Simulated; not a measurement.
# Cd2Hg: a trial structure relaxed

Where does Cd2Hg go from the start given, 2H molybdenite type (P6_3/mmc, No. 194)?

Method: DFT PBE, scalar-relativistic, plane waves, PAW.

1 further run of the same task is left out (it didn't finish).

### Step 1. The system as given

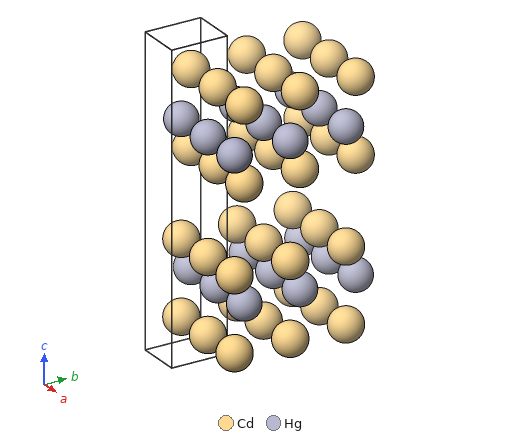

Start, viewed slightly off an axis; cadmium orange, mercury light grey. 3×3×1 cells are drawn.

Structure file:

```cif
data_structure
_symmetry_space_group_name_H-M 'P 1'
_symmetry_Int_Tables_number 1
_cell_length_a 3.4172
_cell_length_b 3.4172
_cell_length_c 13.2917
_cell_angle_alpha 90.000
_cell_angle_beta 90.000
_cell_angle_gamma 120.000
_cell_volume 134.42
loop_
_atom_site_label
_atom_site_type_symbol
_atom_site_fract_x
_atom_site_fract_y
_atom_site_fract_z
_atom_site_occupancy
Cd1 Cd 0.33333 0.66667 0.62750 1
Cd2 Cd 0.66667 0.33333 0.12750 1
Cd3 Cd 0.33333 0.66667 0.87250 1
Cd4 Cd 0.66667 0.33333 0.37250 1
Hg1 Hg 0.33333 0.66667 0.25000 1
Hg2 Hg 0.66667 0.33333 0.75000 1
```

### Step 2. Probe: one point at the start

The input, input.yaml:

```yaml
crystal:
  lattice:
    - [3.417243607, 0.0, 0.0]
    - [-1.7086218035, 2.9594197746, 0.0]
    - [0.0, 0.0, 13.291676324]
  atoms:
    - { symbol: Cd, position: [0.3333333333, 0.6666666667, 0.6275] }
    - { symbol: Cd, position: [0.6666666667, 0.3333333333, 0.1275] }
    - { symbol: Cd, position: [0.3333333333, 0.6666666667, 0.8725] }
    - { symbol: Cd, position: [0.6666666667, 0.3333333333, 0.3725] }
    - { symbol: Hg, position: [0.3333333333, 0.6666666667, 0.25] }
    - { symbol: Hg, position: [0.6666666667, 0.3333333333, 0.75] }
basis:
  ecutwfc: 420
kpoints:
  mp_grid: { grid: [6, 6, 2] }
hamiltonian:
  xc: pbe
scf:
  occupations: { method: gaussian, width: 0.1 }
  lower_state_search: "off"
output:
  forces: true
  stress: true
  eigenvalues: true
```

On the command line:

```console
dft run input.yaml --threads 1 --pin off --max-ram 2560MiB --backend cpu --events-out ev --progress --plain --runs-dir out
```

Log, cut to the lines that bear on the results:

```text
Warning: RAYON_NUM_THREADS=1 ignored (pool sized by the plan → 1); use --threads N
[...]
Pseudopotentials: kind: paw
Pseudopotential: Cd, paw, valence charge 20, recommended cutoff 420 eV (normal), Cd.paw
Pseudopotential: Hg, paw, valence charge 20, recommended cutoff 420 eV (normal), Hg.paw
Functional definition: PBE
[...]
Crystal: 6 atoms, lattice volume = 134.419 Å³
Basis set: ecut = 420 eV, 2625 PW (Γ), exchange–correlation on 48×48×180 points (8 copies of the dense FFT grid, shifted against one another)
Bands: 72, of which v1, the nominal top of the filled ones, is band 60 counted from 1 (59 counted from 0)
Symmetry: 24 space group operations
Space group: P63/mmc (ITA 194), of the structure as read, at distance tolerance 5.1e-5 Å
[...]
SCF converged after 7 iterations
Free energy (F): -60639.559478 eV
[...]
E sigma→0 (E₀):  -60639.554844 eV
Entropy (-TS):   -0.009267 eV (-1.545 meV/atom)
Fermi energy:    15.028761 eV
[...]
--- Forces (eV/Å), atoms counted from 1 ---
  atom   1  Cd     0.00000000     0.00000000    -4.43172659
  atom   2  Cd     0.00000000    -0.00000000    -4.43172659
  atom   3  Cd     0.00000000     0.00000000     4.43172659
  atom   4  Cd     0.00000000    -0.00000000     4.43172659
  atom   5  Hg     0.00000000     0.00000000     0.00000000
  atom   6  Hg     0.00000000    -0.00000000     0.00000000
[...]
--- Stress (GPa, compression-positive) ---
       25.854704      -0.000000       0.000000
        0.000000      25.854704       0.000000
        0.000000       0.000000      29.642256
  P = ⅓ Tr σ = 27.1172 GPa (271.172 kbar)
--- Band table (eV; the first three rows and the last of 14) ---
[...]
```

It took 7 s on 1 thread of Arm Neoverse V1, shared host; peak memory 0.42 GiB.

Read-out: pressure 27.1 GPa, largest force 4.43 eV/Å, gap on this mesh none (metal). With stress or forces this large, a rough relaxation on a coarse mesh goes ahead of the careful one.

(Continued in part 2 of 3.)
